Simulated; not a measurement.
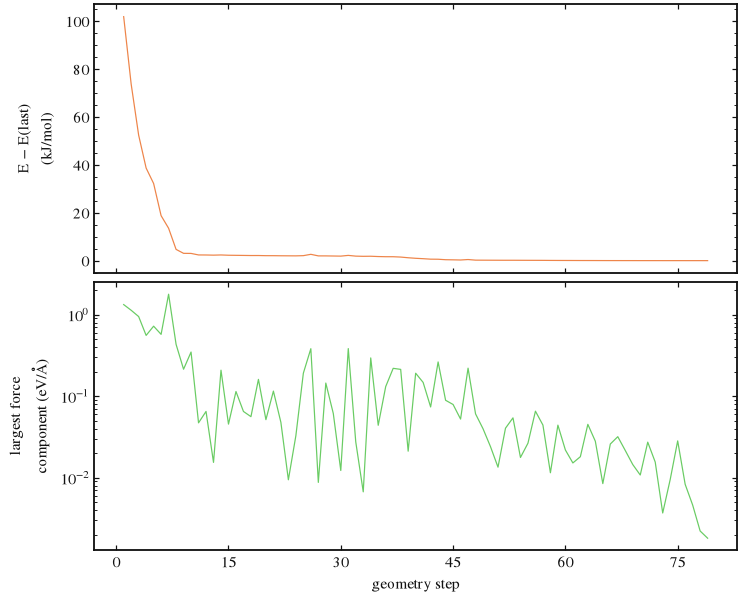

History of a geometry optimisation.

The run: BH$_{7}$NP, by the program, RKS PBE0-D4/def2-TZVP.

> How did it end, and what did it gain?

The optimisation met its thresholds at geometry 79, counting the start as the first. The energy fell by about 100 kJ/mol from the first step to the last. The largest force on an atom goes from about 1.3 eV/Å at the start to 1.8 × 10⁻³ eV/Å at the end.

> By which step was nine tenths of the energy gained?

By step 8 of 79.

The PBE0-D4/def2-TZVP run behind this (10 atoms in its input) took 2.9 min of wall time on 2 threads of Arm Neoverse V1. The host was shared, and the program was a development build.
